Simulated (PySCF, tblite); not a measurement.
# C4H11BF2Si: geometry, infrared bands and NMR shifts

Aim: predict the infrared bands and NMR shifts of C4H11BF2Si (`CC[SiH2]CCB(F)F`).

The runs use tblite 0.8.0 and PySCF 2.14.0, with density-fitted response routines of our own; the level of theory stands in each step. All values are computed, except where a source is named. Atoms are numbered from 0 throughout.

**1. The starting structure**

19 atoms, charge 0, multiplicity 1; geometry from: force field or distance geometry start.

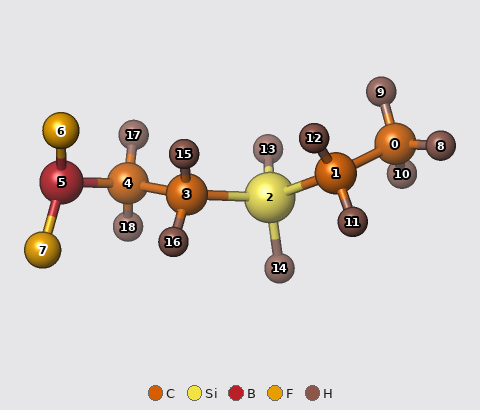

As it starts; carbon orange, silicon yellow, boron red, fluorine amber, hydrogen brown, atoms numbered.

**2. Geometry optimisation with GFN2-xTB**

Job settings and geometry (Å):

```
{"job": {"kind": "relax", "xc": "GFN2-xTB", "basis": "xTB"}, "charge": 0, "multiplicity": 1}
C      3.139700     0.250500    -0.319700
C      1.854500     0.752200     0.324400
Si     0.612900    -0.645900     0.237500
C     -1.071200     0.137800     0.251600
C     -2.129000    -0.767500    -0.390400
B     -3.494200     0.054200    -0.285400
F     -3.485700     1.352100    -0.933800
F     -4.034500     0.076800     1.079500
H      3.970600     0.911500     0.023900
H      2.987600     0.294800    -1.409300
H      3.281400    -0.804400    -0.030300
H      2.054300     0.905000     1.409700
H      1.444000     1.634800    -0.160800
H      0.762900    -1.419000    -1.007300
H      0.699500    -1.491600     1.445900
H     -1.104500     1.108900    -0.273300
H     -1.469900     0.357900     1.274500
H     -1.874200    -1.002300    -1.448500
H     -2.153800    -1.696500     0.204100
```

Command:

```
> OMP_NUM_THREADS=1 python probes_run.py task.json out
```

The driver reads the jobs from task.json and runs them one after another.

**Question.** This job is followed by: GFN2-xTB harmonic vibrations, gas phase; GIAO PBE0/pcSseg-1 NMR shielding, non-relativistic, gas phase. Predict these results of the whole session: strongest single infrared mode (GFN2-xTB); zero-point energy (GFN2-xTB); ¹³C shifts against TMS (PBE0/pcSseg-1); ¹H shifts against TMS (PBE0/pcSseg-1, means over atoms taken as alike); ²⁹Si shifts against TMS (PBE0/pcSseg-1); ¹¹B shifts against BF3·OEt2 (PBE0/pcSseg-1); ¹⁹F shifts against CFCl3 (PBE0/pcSseg-1, means over atoms taken as alike); surface potential, least and greatest.

**Answer**, as computed:

```
                                                                 quantity                             value
                                strongest single infrared mode (GFN2-xTB)             2205 cm⁻¹, 436 km/mol
                                             zero-point energy (GFN2-xTB)                     91.2 kcal/mol
                                   ¹³C shifts against TMS (PBE0/pcSseg-1)          11.3, 10.2, 7.8, 6.9 ppm
   ¹H shifts against TMS (PBE0/pcSseg-1, means over atoms taken as alike)  4.00, 1.13, 0.84, 0.79, 0.64 ppm
                                  ²⁹Si shifts against TMS (PBE0/pcSseg-1)                         -25.0 ppm
                              ¹¹B shifts against BF3·OEt2 (PBE0/pcSseg-1)                          27.7 ppm
¹⁹F shifts against CFCl3 (PBE0/pcSseg-1, means over atoms taken as alike)                         -75.9 ppm
                                    surface potential, least and greatest                -0.82 V and 1.59 V
```

In words: Relaxing lowered the energy by 1.319 eV in 127 steps; the close pair that moved most is B5–F7, from 1.468 to 1.320 Å. No mode is imaginary among the 51: a minimum at this level. The strongest single mode, at 2205 cm⁻¹, moves mainly H14 and H13. Unscaled tight-binding wavenumbers are off by several per cent, some by more. Its intensities can rank the bands wrongly. At PBE0/pcSseg-1: The widest tensor belongs to F6, F7: span 283 ppm, with a paramagnetic part of -219 ppm.

Wall-clock with 19 atoms in the input: PBE0/pcSseg-1 NMR shielding in PySCF, 71 s, on one thread of Arm Neoverse N1. Time covers all that its run computed. The hosts were shared with other jobs, which can slow a run.
